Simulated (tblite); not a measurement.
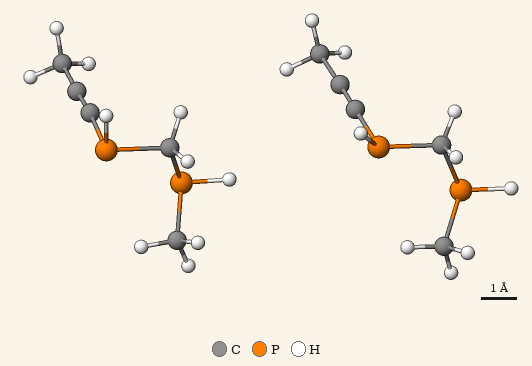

Two geometries of C5H10P2, drawn at one scale. One is the start of a relaxation, the other its converged end. The picture is a ball-and-stick view, seen from a free direction.

Level of theory: GFN2-xTB geometry optimisation, gas phase (tblite). 

Which geometry has the lower energy?

The left one is the relaxed one. Over 132 geometry steps the energy falls by 28.3 kcal/mol. The largest move after the best rigid fit is that of an H atom, 0.61 Å. By element the largest moves are H 0.61 Å, P 0.50 Å, C 0.38 Å. Some distances before and after: H–P 1.469 → 1.404 Å, C–P 1.815 → 1.758 Å, C–C 1.482 → 1.444 Å, C–H 1.130 → 1.094 Å. Among the angles between lasting bonds that change: C–P–H 112.4° → 95.0°, C–P–H 109.7° → 95.2°, C–P–C 109.0° → 97.6°.
